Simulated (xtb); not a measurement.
**C4H3Br (SMILES C#CC(=C)Br): levels of theory compared**

We compute a comparison of 3 runs (GFN2-xTB, GFN0-xTB, GFN1-xTB) of C4H3Br. 

Program for the calculation: xtb 6.7.1.

3 further runs of the same task are left out: 1 that didn't finish, 2 set aside as unsound or not needed.

### 1 Starting point

C4H3Br has 8 atoms, charge 0, and is taken as a singlet. SMILES: `C#CC(=C)Br`. Geometry: relaxed at GFN2-xTB.

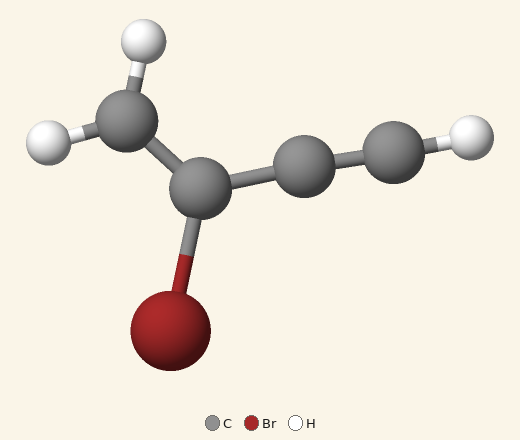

Viewed from a chosen angle; carbon grey, bromine red, hydrogen white.

### 2 Energy and forces at GFN2-xTB (run 1)

File .CHRG:

```
0
```

File .UHF:

```
0
```

File struc.xyz:

```xyz
8

C     -0.56019     1.71215     1.15872
C     -0.20803     0.83503     0.41773
C      0.21644    -0.13873    -0.50358
C      0.18962    -1.45046    -0.30765
Br     0.88311     0.58775    -2.16105
H     -0.87288     2.45398     1.83116
H      0.53061    -2.14493    -1.05577
H     -0.17870    -1.85479     0.62044
```

Run with:

```bash
xtb struc.xyz --gfn 2 --grad --json | tee out.txt
```

Standard output:

```text
* xtb version 6.7.1
[...]
          :  # basis functions                  29          :
[...]
          :  # electrons                        26          :
[...]
          :  Hamiltonian                  GFN2-xTB          :
[...]
          :  net charge                          0          :
          :  unpaired electrons                  0          :
[...]
   *** convergence criteria satisfied after 13 iterations ***
[...]
         ::                     SUMMARY                     ::
         :::::::::::::::::::::::::::::::::::::::::::::::::::::
         :: total energy             -14.068141653124 Eh    ::
         :: gradient norm              0.000946526790 Eh/a0 ::
         :: HOMO-LUMO gap              3.688504007824 eV    ::
         ::.................................................::
         :: SCC energy               -14.325121494633 Eh    ::
         :: -> isotropic ES            0.005923882137 Eh    ::
         :: -> anisotropic ES         -0.000709986722 Eh    ::
         :: -> anisotropic XC          0.013477988681 Eh    ::
         :: -> dispersion             -0.005172048773 Eh    ::
         :: repulsion energy           0.256979841509 Eh    ::
         :: add. restraining           0.000000000000 Eh    ::
         :: total charge               0.000000000000 e     ::
         :::::::::::::::::::::::::::::::::::::::::::::::::::::
[...]
        13        2.0000           -0.4041089             -10.9964 (HOMO)
        14                         -0.2685588              -7.3079 (LUMO)
[...]
          | TOTAL ENERGY              -14.068141653124 Eh   |
          | GRADIENT NORM               0.000946526790 Eh/α |
          | HOMO-LUMO GAP               3.688504007824 eV   |
           -------------------------------------------------
[...]
```

Standard error:

```text
normal termination of xtb
```

Run time: 0.021 s. Hardware: 1 thread of Arm Neoverse V1, shared host.

### 3 Energy and gradient at GFN0-xTB (run 2)

File coord:

```
$coord
     -1.058605677754      3.235494584278      2.189663455126  c
     -0.393119725706      1.577978005846      0.789395294040  c
      0.409012322414     -0.262161705269     -0.951628281839  c
      0.358329867752     -2.740972154725     -0.581374242241  c
      1.668836037918      1.110686529749     -4.083792641623  br
     -1.649504139663      4.637350115309      3.460390890370  h
      1.002707578988     -4.053330256494     -1.995116150596  h
     -0.337694058471     -3.505045118695      1.172461676763  h
$end
```

Run with:

```bash
xtb coord --gfn 0 --grad | tee xtb.out
```

Standard output:

```text
* xtb version 6.7.1
[...]
          :  # basis functions                  32          :
[...]
          :  # electrons                        26          :
[...]
 Zeroth order Hamiltonian       ...        0 min,  0.000 sec ( 17.086%)
[...]
         ::                     SUMMARY                     ::
         :::::::::::::::::::::::::::::::::::::::::::::::::::::
         :: total energy             -13.677629858450 Eh    ::
         :: gradient norm              0.017219204907 Eh/a0 ::
         :: HOMO-LUMO gap              3.457377189551 eV    ::
         ::.................................................::
         :: H0 energy                -13.901585328106 Eh    ::
         :: repulsion energy           0.257262133821 Eh    ::
         :: electrostat energy        -0.031134059359 Eh    ::
         :: -> Gsolv                   0.000000000000 Eh    ::
         ::    -> Gsasa                0.000000000000 Eh    ::
         ::    -> Gshift               0.000000000000 Eh    ::
         :: dispersion energy         -0.002172604806 Eh    ::
         :: short-range corr.          0.000000000000 Eh    ::
         :: add. restraining           0.000000000000 Eh    ::
         :: total charge              -0.000000000000 e     ::
         :::::::::::::::::::::::::::::::::::::::::::::::::::::
[...]
        13        2.0000           -0.4108562             -11.1800 (HOMO)
        14                         -0.2837999              -7.7226 (LUMO)
[...]
          | TOTAL ENERGY              -13.677629858450 Eh   |
          | GRADIENT NORM               0.017219204907 Eh/α |
          | HOMO-LUMO GAP               3.457377189551 eV   |
           -------------------------------------------------
[...]
```

Standard error:

```text
normal termination of xtb
```

It took 0.022 s on 1 thread of Arm Neoverse V1, shared host.

### 4 Energy and forces at GFN1-xTB (run 3)

.CHRG is that of step 2.

.UHF is that of step 2.

File mol.xyz:

```xyz
8
C4H3Br
C     -0.560190     1.712150     1.158720
C     -0.208030     0.835030     0.417730
C      0.216440    -0.138730    -0.503580
C      0.189620    -1.450460    -0.307650
Br     0.883110     0.587750    -2.161050
H     -0.872880     2.453980     1.831160
H      0.530610    -2.144930    -1.055770
H     -0.178700    -1.854790     0.620440
```

Run with:

```bash
xtb --gfn 1 --grad --json -- mol.xyz | tee xtb.out
```

Standard output:

```text
* xtb version 6.7.1
[...]
          :  # basis functions                  32          :
[...]
          :  # electrons                        26          :
[...]
          :  Hamiltonian                  GFN1-xTB          :
[...]
          :  net charge                          0          :
          :  unpaired electrons                  0          :
[...]
   *** convergence criteria satisfied after 10 iterations ***
[...]
         ::                     SUMMARY                     ::
         :::::::::::::::::::::::::::::::::::::::::::::::::::::
         :: total energy             -13.847561577220 Eh    ::
         :: gradient norm              0.012024890822 Eh/a0 ::
         :: HOMO-LUMO gap              3.783511490445 eV    ::
         ::.................................................::
         :: SCC energy               -14.097923982188 Eh    ::
         :: -> electrostatic           0.002941871427 Eh    ::
         :: repulsion energy           0.253309787005 Eh    ::
         :: dispersion energy         -0.002947382037 Eh    ::
         :: halogen bond corr.         0.000000000000 Eh    ::
         :: add. restraining           0.000000000000 Eh    ::
         :: total charge               0.000000000000 e     ::
         :::::::::::::::::::::::::::::::::::::::::::::::::::::
[...]
        13        2.0000           -0.4238153             -11.5326 (HOMO)
        14                         -0.2847738              -7.7491 (LUMO)
[...]
          | TOTAL ENERGY              -13.847561577220 Eh   |
          | GRADIENT NORM               0.012024890822 Eh/α |
          | HOMO-LUMO GAP               3.783511490445 eV   |
           -------------------------------------------------
[...]
```

Standard error:

```text
normal termination of xtb
```

It took 0.021 s on 1 thread of Arm Neoverse V1, shared host.

### 5 All runs side by side

```csv
run,level,energy (Eh),dipole moment (D),HOMO energy (eV),LUMO energy (eV),wall time
1,GFN2-xTB,-14.068142,3.00,-11.00,-7.31,0.021 s
2,GFN0-xTB,-13.677630,0.99,-11.18,-7.72,0.022 s
3,GFN1-xTB,-13.847562,1.39,-11.53,-7.75,0.021 s
```

### 6 What came out

| quantity | value |
| --- | --- |
| run 3: total energy | -13.84756 Eh |
| run 3: dipole moment | 1.39 D |
| run 3: HOMO energy | -11.53 eV |
| run 3: LUMO energy | -7.75 eV |
| run 3: HOMO–LUMO gap | 3.78 eV |
| run 3: dispersion energy | -7.74 kJ/mol |
| run 3: largest force on an atom | 0.404 eV/Å |

What this shows: The dipole moment (its size) runs from 0.99 D (GFN0-xTB) to 3.00 D (GFN2-xTB). The HOMO–LUMO gap runs from 3.46 eV (GFN0-xTB) to 3.78 eV (GFN1-xTB). Force-field and semi-empirical energies have zeros of their own, so their totals don't compare. All runs together took 0.064 s, the longest 0.022 s.
